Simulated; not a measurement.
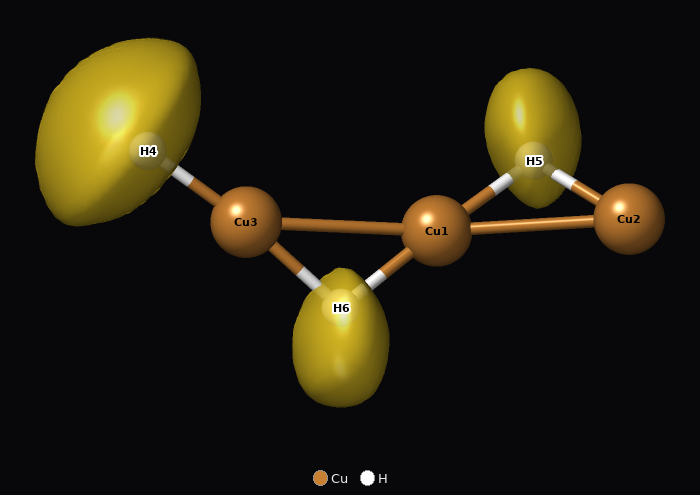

Cu$_{3}$H$_{3}$ (charge −1, doublet). Isosurface of the ELF at 0.9 (yellow), seen at a tilt. Only the valence region is drawn (cores and ρ < 0.01 e/Å³ removed).

Geometry: PBE0-D4/def2-SVPD.

Level of theory: UKS PBE0-D4/def2-TZVPD.

```json
{"atom": "Cu", "x (Å)": "0.6821", "y (Å)": "-0.1135", "z (Å)": "0.0050"}
{"atom": "Cu", "x (Å)": "2.8241", "y (Å)": "1.0577", "z (Å)": "-0.1611"}
{"atom": "Cu", "x (Å)": "-1.7583", "y (Å)": "-0.3597", "z (Å)": "0.3637"}
{"atom": "H", "x (Å)": "-3.1764", "y (Å)": "-0.2264", "z (Å)": "-0.2371"}
{"atom": "H", "x (Å)": "1.7803", "y (Å)": "0.2068", "z (Å)": "-1.1093"}
{"atom": "H", "x (Å)": "-0.3517", "y (Å)": "-0.5650", "z (Å)": "1.1388"}
```

Q: Describe the localisation domains.

A: At this value the surface marks out three regions around hydrogen nuclei.

Values along some short contacts:
Cu–Cu (2.45 Å): the ELF is about 0.20 at the midpoint. Cu–H (1.55 Å): the ELF climbs to about 1 towards the hydrogen.

Timing: the PBE0-D4/def2-TZVPD single point behind this (6 atoms in its input) took 7.5 s of wall time on 4 threads of Arm Neoverse V2. Launch command: `dft run in.yaml --threads 4 --pin off --events-out ev --progress --plain --max-ram 3916MiB`. The host was shared with other jobs. The program was a development build.
